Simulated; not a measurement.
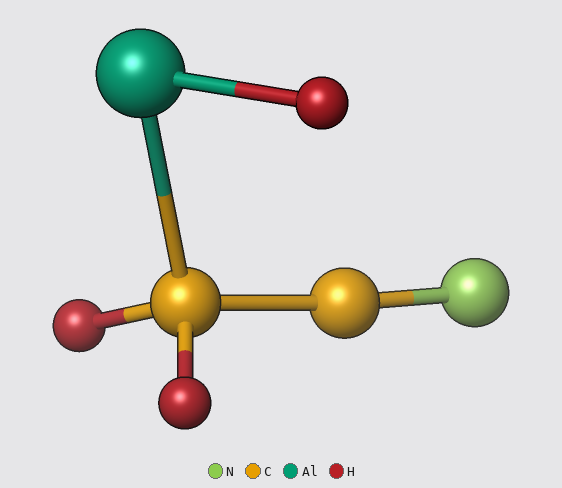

Source: calculation with the program.

The picture shows a molecular structure as a ball-and-stick model. Every bond is drawn as one stick, whatever its order.

State: charge −1, singlet.

### Give the formula.

C2H3AlN(-), 7 atoms: 2 carbon, 3 hydrogen, 1 aluminium and 1 nitrogen.

### How many bonds of each kind are drawn?

2 C–H, 1 C–N, 1 C–C, 1 C–Al, 1 Al–H. Sticks follow a distance rule.

### What is the point group of this geometry?

C1.

Cost: the run behind this (7 atoms in its input) took 22 s on 2 threads of Arm Neoverse V1. The host was shared, and the program was a development build.
